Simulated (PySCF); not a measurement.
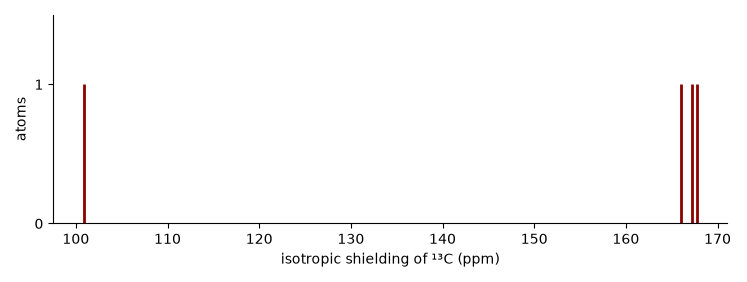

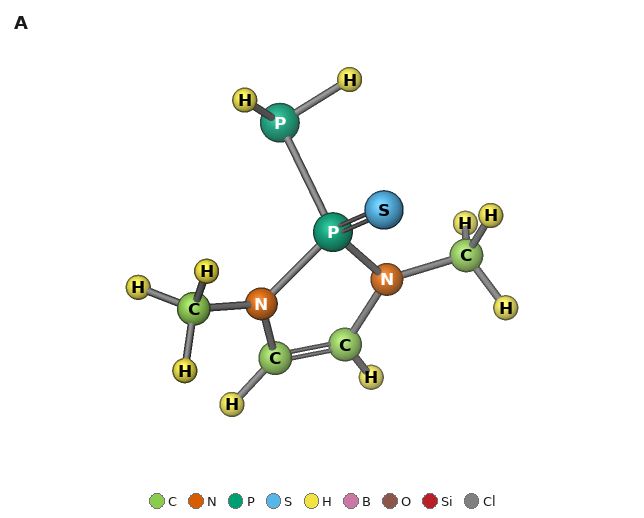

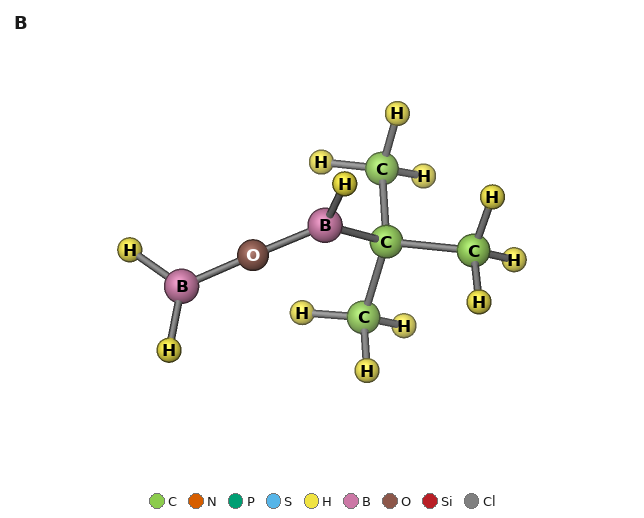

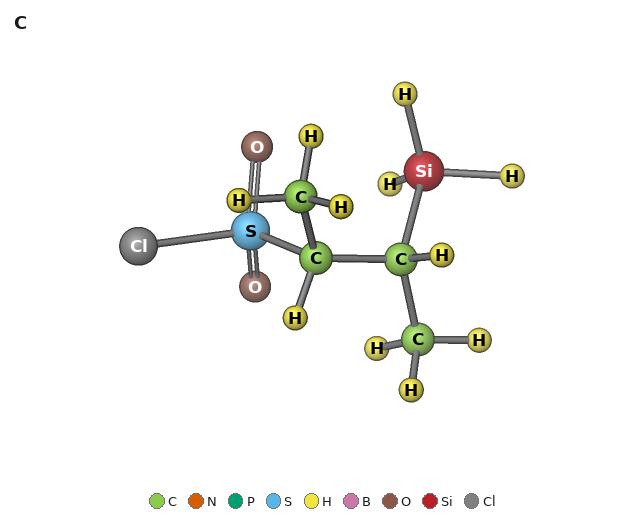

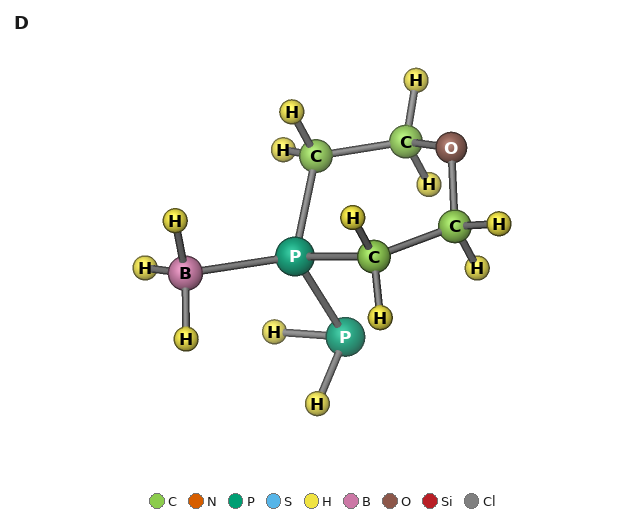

The sticks are computed shieldings of one of the molecules, for one fixed geometry (GFN2-xTB) with near-equal lines merged to their mean. Low shielding means a high chemical shift. Method: GIAO PBE0/pcSseg-1 NMR shielding, non-relativistic, gas phase (PySCF 2.14.0).

Question: Which molecule gives this pattern?

Answer: C, `C[C@H]([C@@H](C)[SiH3])S(=O)(=O)Cl`. Its 4 C atoms give lines at 100.9, 166.0, 167.2, 167.7 ppm.

The geometry is semi-empirical. Around B, P, Si such bond lengths and angles can be off by a tenth of an ångström or more and by several degrees, and values that hang on the shape move with them.

Timing: 4 timed runs behind this (PBE0/pcSseg-1 NMR shielding; inputs of 19 to 21 atoms) needed 32 to 54 s of wall time each, on one thread (processor not recorded).
